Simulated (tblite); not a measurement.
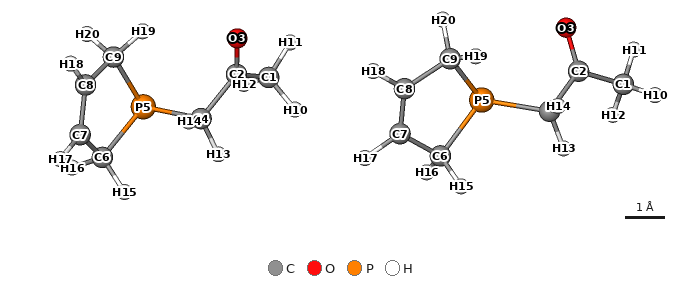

Two geometries of C₇H₁₁OP, drawn at one scale. One is the start of a relaxation, the other its converged end. The picture is a ball-and-stick view, seen at a tilt.

All numbers below come from GFN2-xTB geometry optimisation, gas phase in tblite. 

Q: Which geometry has the lower energy?

A: The left one is the relaxed one. Over 110 geometry steps the energy falls by 28.3 kcal/mol. H19 moves most after the best rigid fit: 1.48 Å. Largest moves by element: H 1.48 Å, O 1.31 Å, C 0.80 Å, P 0.65 Å. Some distances before and after: C7–H17 1.140 → 1.079 Å, C8–H18 1.133 → 1.079 Å, C4–P5 1.838 → 1.887 Å, C7–C8 1.275 → 1.321 Å. Bond angles that change, for instance: C4–P5–C6 114.4° → 96.3°, C4–P5–C9 113.2° → 96.8°, C1–C2–C4 121.8° → 114.5°. Groups turn about C2–C4 by about 45°, P5–C9 by about 40°, P5–C6 by about 40°. The run took 1.2 s on 1 thread of Intel(R) Xeon(R) Platinum 8488C, with other jobs on the host.
